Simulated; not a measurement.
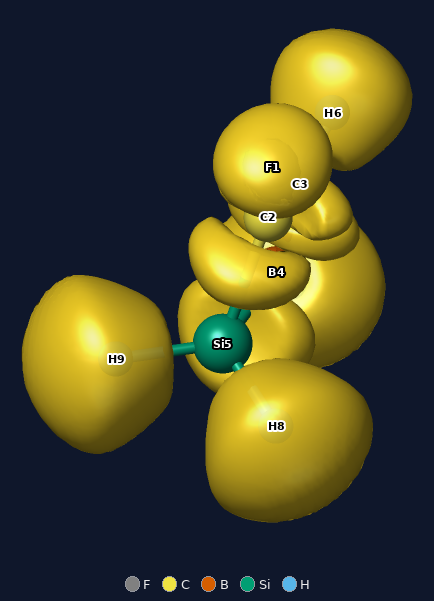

Figure 1: C2H4BFSi (SMILES FC1=CB[SiH2]1). Isosurface of the electron localisation function at 0.75 (yellow), seen at an oblique angle. Only the valence region is drawn (cores and ρ < 0.01 e/Å³ removed).

Geometry: PBE0-D4/def2-TZVP.

All numbers below come from RKS PBE0-D4/def2-TZVPP.

```yaml
atoms:
  - { symbol: F, position_ang: [0.4448, -0.4825, 2.2636] }
  - { symbol: C, position_ang: [0.2580, -0.2254, 0.9814] }
  - { symbol: C, position_ang: [1.2282, -0.2835, 0.0301] }
  - { symbol: B, position_ang: [0.4393, 0.1006, -1.2191] }
  - { symbol: Si, position_ang: [-1.2196, 0.2859, -0.0879] }
  - { symbol: H, position_ang: [2.2678, -0.5468, 0.2129] }
  - { symbol: H, position_ang: [0.8001, 0.2060, -2.3484] }
  - { symbol: H, position_ang: [-2.3269, -0.7092, -0.1181] }
  - { symbol: H, position_ang: [-1.8031, 1.6086, 0.2684] }
```

Identify the bonds, lone pairs and shells in this picture.

Answer. At this value the surface marks out one region between bonded B–C atoms (shared pairs), one region between bonded B–Si atoms (shared pairs), one region between bonded C–C atoms (shared pairs), one region between bonded C–Si atoms (shared pairs), four regions around hydrogen nuclei and one region on F in which the atom's valence shell and bonds are merged.

Values along some short contacts:
C–F (1.32 Å): the ELF peaks at about 0.80 between the atoms (a polar covalent bond). C–C (1.36 Å): the ELF peaks at about 0.95 between the atoms (localised, covalent bonding).

The PBE0-D4/def2-TZVPP single point behind this (9 atoms in its input) took 4 s on 2 threads of Arm Neoverse V1. The command was `dft run in.yaml --threads 2 --pin off --events-out ev --progress --plain --max-ram 4352MiB`. The host was shared with other jobs. The program was a development build.
